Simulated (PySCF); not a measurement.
Input

```
{"job": {"kind": "nmr", "xc": "PBE0", "basis": "pcSseg-1"}, "charge": 0, "multiplicity": 1}
C      1.903113    -0.272073     0.096554
C      0.735697    -0.636955     1.002155
F      0.945099    -0.072292     2.260863
Si    -0.986479    -0.012291     0.390581
C     -0.896387     1.910701     0.314088
O     -0.949365     2.531788    -0.716915
C     -1.283304    -0.615723    -1.404128
F     -1.058107    -1.976172    -1.500688
H      1.936446     0.801036    -0.080634
H      1.796619    -0.787861    -0.853430
H      2.841307    -0.574741     0.557568
H      0.728312    -1.719013     1.178825
H     -2.027234    -0.432220     1.331034
H     -0.769828     2.453378     1.272280
H     -2.310964    -0.449154    -1.734457
H     -0.612524    -0.139463    -2.125107
```

Launched as:

```sh
OMP_NUM_THREADS=1 python probes_run.py task.json out
```

Geometry: GFN2-xTB.

Method: PBE0/pcSseg-1, SCF density, gas phase, non-relativistic (PySCF 2.14.0).

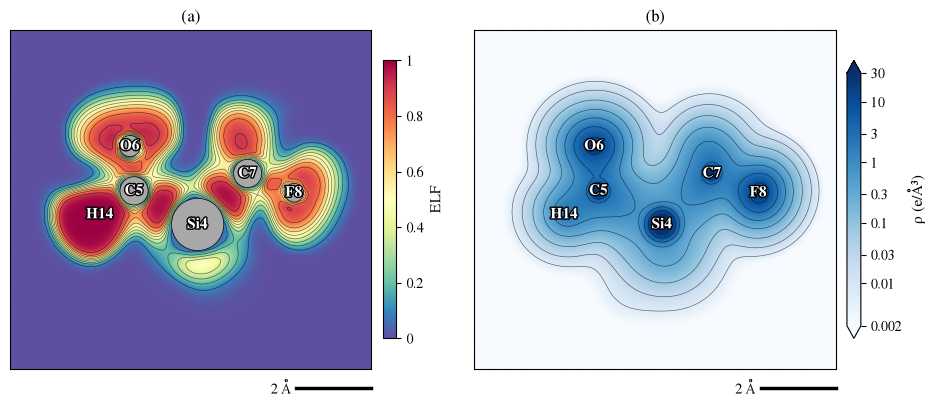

C4H8F2OSi. (a) ELF; (b) electron density on the plane of atoms Si4, C5 and O6. Grey discs cover the atomic cores in the ELF map.

Interpret the plot.

The plane passes through Si, C, O, F and H nuclei. C–O (1.20 Å): ρ at the midpoint is about 3.3 e/Å³; the ELF peaks at about 0.85 between the atoms: a short, multiple covalent bond. C–F (1.38 Å): ρ at the midpoint is about 2 e/Å³, with its minimum of 1.6 e/Å³ about 0.5 Å from C; the ELF peaks at about 0.85 between the atoms; a shared but strongly polarised pair. C–Si (1.92 Å): ρ at the midpoint is about 0.93 e/Å³; the ELF peaks at about 1 between the atoms, as expected for a shared electron pair. C–H (1.11 Å): the density is about 2 e/Å³ at the midpoint; the ELF climbs to about 1 towards the hydrogen, as it does in any bond to H: an ordinary covalent bond to hydrogen. The ELF also peaks beside F8 and O6, away from the bonds: lone-pair regions.

Cost: the PBE0/pcSseg-1 NMR shielding run behind this (16 atoms in its input) took 56 s (wall time) on one thread of Arm Neoverse N1, with a peak memory of 0.83 GiB. The host was shared with other jobs, which can slow a run.
